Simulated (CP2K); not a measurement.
# C2H9AlS (Al(SMe2)H3) at PM6

Aim: the energy difference between two shapes of C2H9AlS (Al(SMe2)H3) at PM6, from 2 runs. 

The calculation is run with CP2K 2026.2.

6 further runs of the same task are left out: 1 that didn't finish, 5 set aside as unsound or not needed.

## Step 1: The structure to begin with

C2H9AlS: 13 atoms, total charge 0, spin state singlet. As SMILES, `[H][Al]([H])([H])<-[S](C)C`. Geometry: a GFN2-xTB relaxation, a rough one for these elements and not checked as a minimum.

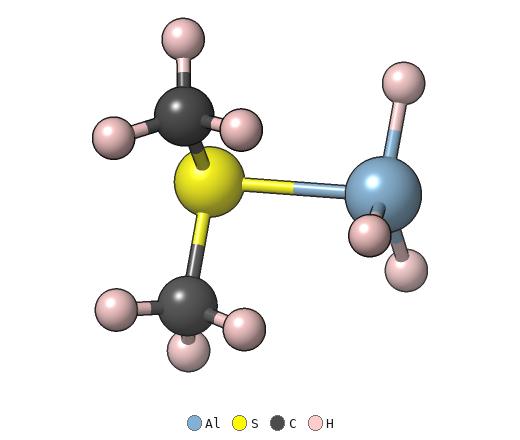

Viewed from a chosen angle; aluminium light blue, sulfur yellow, carbon dark grey, hydrogen pink.

## Step 2: The energy at PM6

Input file molecule.xyz:

```xyz
13

Al     0.410050     0.630360    -1.734370
S      0.430660     0.720250     0.724080
C      1.021260    -0.989480     0.834410
C     -1.362370     0.469380     0.798300
H      0.790920    -1.526560    -0.087580
H      0.558680    -1.469330     1.691510
H      2.097190    -0.938490     0.974150
H     -1.715090     0.004370    -0.123010
H     -1.598760    -0.146140     1.660420
H     -1.809490     1.451800     0.911720
H      1.967530     0.540740    -1.870300
H     -0.383680     1.969530    -1.902970
H     -0.406900    -0.716450    -1.876360
```

Input file calc.inp:

```
&FORCE_EVAL
 METHOD QS
 &DFT
  CHARGE 0
  MULTIPLICITY 1
  &QS
   METHOD PM6
   EPS_DEFAULT 1.0E-10
   &SE
    &COULOMB
     CUTOFF [angstrom] 50
     RC_RANGE [angstrom] 0
    &END COULOMB
    &EXCHANGE
     CUTOFF [angstrom] 50
     RC_RANGE [angstrom] 0
    &END EXCHANGE
   &END SE
  &END QS
  # isolated system
  &POISSON
   PERIODIC NONE
   POISSON_SOLVER ANALYTIC
  &END POISSON
  # self-consistent field
  &SCF
   SCF_GUESS ATOMIC
   EPS_SCF 1.0E-07
   MAX_SCF 80
   ADDED_MOS 2
   &DIAGONALIZATION
    ALGORITHM STANDARD
   &END DIAGONALIZATION
   &MIXING
    METHOD DIRECT_P_MIXING
    ALPHA 0.4
   &END MIXING
  &END SCF
  &PRINT
   &MOMENTS
    PERIODIC F
    REFERENCE COM
    MAX_MOMENT 1
   &END MOMENTS
   &MO ON
    ENERGIES T
    OCCUPATION_NUMBERS T
    NDIGITS 6
    &EACH
     QS_SCF 0
    &END EACH
    ADD_LAST NUMERIC
   &END MO
   &HIRSHFELD OFF
   &END HIRSHFELD
  &END PRINT
 &END DFT
 # structure
 &SUBSYS
  # box in angstrom
  &CELL
   ABC [angstrom] 19.9 19.5 19.6
   PERIODIC NONE
  &END CELL
  &TOPOLOGY
   COORD_FILE_NAME molecule.xyz
   COORD_FILE_FORMAT XYZ
   &CENTER_COORDINATES
   &END CENTER_COORDINATES
  &END TOPOLOGY
 &END SUBSYS
&END FORCE_EVAL
&GLOBAL
 PROJECT_NAME calc
 RUN_TYPE ENERGY
 PRINT_LEVEL MEDIUM
&END GLOBAL
```

The run is started by

```bash
OMP_NUM_THREADS=1 cp2k.psmp -i calc.inp -o calc.out
```

The program printed:

```text
CP2K| version string:                                       CP2K version 2026.2
[...]
 GLOBAL| Method name                                                        CP2K
[...]
 GLOBAL| Run type                                                         ENERGY
[...]
                             - Atoms:                                         13
[...]
                             - Spherical basis functions:                     35
[...]
 Number of electrons:                                                         26
[...]
     1 P_Mix/Diag. 0.40E+00    0.0     0.83982532       -14.7811486919 -1.48E+01
[...]
    25 DIIS/Diag.  0.10E-06    0.0     0.00000004       -21.6786563395 -6.39E-14
  *** SCF run converged in    25 steps ***
  Core-core repulsion energy [eV]:                           1613.30365922418969
  Core Hamiltonian energy [eV]:                              -912.10559387919136
  Two-electron integral energy [eV]:                        -2582.20860898792307
  Electronic energy [eV]:                                   -2203.20989837315301
  Total energy [eV]:                                         -589.90623914896332
  Atomic reference energy [eV]:                               592.91240495957550
  Heat of formation [kcal/mol]:                                69.32383595875638
[...]
 SE_DIPOLE| Moment [Debye]          0.86813205       1.34070651      -3.48193955
 SE_DIPOLE| Derivative [a.u.]       0.00000000       0.00000000       0.00000000
 ENERGY| Total FORCE_EVAL ( QS ) energy [hartree]            -21.678656339516948
[...]
```

Wall time 0.88 s (1 thread of AMD EPYC 9R45 (Zen 5), shared host); peak memory 0.19 GiB.

## Step 3: The distorted shape, same level

Input file molecule.xyz:

```xyz
13

Al     0.459523     0.759454    -1.732329
S      0.401770     0.867698     0.564065
C      1.035792    -1.102166     0.835398
C     -1.358035     0.464097     0.664906
H      0.707178    -1.644148    -0.136937
H      0.599246    -1.530487     1.673334
H      2.142981    -0.898072     0.832353
H     -1.811055     0.136388    -0.121075
H     -1.663250    -0.120755     1.623948
H     -1.810326     1.497474     1.047330
H      2.021716     0.587228    -1.962310
H     -0.335751     2.034996    -2.007090
H     -0.480040    -0.506362    -1.889390
```

Input file gas.inp:

```
&GLOBAL
  PROJECT gas
  RUN_TYPE ENERGY
  PRINT_LEVEL MEDIUM
&END GLOBAL
&FORCE_EVAL
  METHOD QS
  &DFT
    ! Quickstep
    &QS
      METHOD PM6
      EPS_DEFAULT 1.0E-10
      &SE
        &COULOMB
          CUTOFF [angstrom] 50
          RC_RANGE [angstrom] 0
        &END COULOMB
        &EXCHANGE
          CUTOFF [angstrom] 50
          RC_RANGE [angstrom] 0
        &END EXCHANGE
      &END SE
    &END QS
    ! no periodic images
    &POISSON
      PERIODIC NONE
      POISSON_SOLVER ANALYTIC
    &END POISSON
    &SCF
      SCF_GUESS ATOMIC
      EPS_SCF 1.0E-07
      MAX_SCF 80
      ADDED_MOS 2
      &DIAGONALIZATION
        ALGORITHM STANDARD
      &END DIAGONALIZATION
      &MIXING
        METHOD DIRECT_P_MIXING
        ALPHA 0.4
      &END MIXING
    &END SCF
    &PRINT
      &MOMENTS
        PERIODIC F
        REFERENCE COM
        MAX_MOMENT 1
      &END MOMENTS
      &MO ON
        ENERGIES T
        OCCUPATION_NUMBERS T
        NDIGITS 6
        &EACH
          QS_SCF 0
        &END EACH
        ADD_LAST NUMERIC
      &END MO
      &HIRSHFELD OFF
      &END HIRSHFELD
    &END PRINT
  &END DFT
  &SUBSYS
    ! vacuum box
    &CELL
      ABC 20 19.7 19.7
      PERIODIC NONE
    &END CELL
    &TOPOLOGY
      COORD_FILE_NAME molecule.xyz
      COORD_FILE_FORMAT XYZ
      &CENTER_COORDINATES
      &END CENTER_COORDINATES
    &END TOPOLOGY
  &END SUBSYS
&END FORCE_EVAL
```

The run is started by

```bash
OMP_NUM_THREADS=1 cp2k.psmp -i gas.inp -o gas.out
```

The program printed:

```text
CP2K| version string:                                       CP2K version 2026.2
[...]
 GLOBAL| Method name                                                        CP2K
[...]
 GLOBAL| Run type                                                         ENERGY
[...]
                             - Atoms:                                         13
[...]
                             - Spherical basis functions:                     35
[...]
 Number of electrons:                                                         26
[...]
     1 P_Mix/Diag. 0.40E+00    0.0     0.81310614       -14.8521114721 -1.49E+01
[...]
    25 DIIS/Diag.  0.67E-07    0.0     0.00000010       -21.6353913553  1.42E-14
  *** SCF run converged in    25 steps ***
  Core-core repulsion energy [eV]:                           1583.99077434404535
  Core Hamiltonian energy [eV]:                              -906.97163566011568
  Two-electron integral energy [eV]:                        -2531.49615548102202
  Electronic energy [eV]:                                   -2172.71971340062646
  Total energy [eV]:                                         -588.72893905658145
  Atomic reference energy [eV]:                               592.91240495957550
  Heat of formation [kcal/mol]:                                96.47302320265199
[...]
 SE_DIPOLE| Moment [Debye]          0.91335953       1.27587459      -4.68578727
 SE_DIPOLE| Derivative [a.u.]       0.00000000       0.00000000       0.00000000
 ENERGY| Total FORCE_EVAL ( QS ) energy [hartree]            -21.635391355325481
[...]
```

Wall time 0.89 s (1 thread of AMD EPYC 9R45 (Zen 5), shared host); peak memory 0.19 GiB.

## Step 4: What came out

At PM6:

```
                              quantity          value
             first shape: total energy   -21.67866 Eh
            first shape: dipole moment         3.83 D
              first shape: HOMO energy       -9.71 eV
              first shape: LUMO energy        0.04 eV
            first shape: HOMO–LUMO gap        9.75 eV
        first shape: heat of formation  69.3 kcal/mol
         distorted shape: total energy   -21.63539 Eh
        distorted shape: dipole moment         4.94 D
          distorted shape: HOMO energy      -10.10 eV
          distorted shape: LUMO energy       -0.68 eV
        distorted shape: HOMO–LUMO gap        9.42 eV
    distorted shape: heat of formation  96.5 kcal/mol
energy change with the atoms displaced       1.177 eV
```

With the atoms displaced the energy rises by 1.18 eV (27 kcal/mol). The first shape isn't relaxed at this level, so the change isn't measured from a minimum.
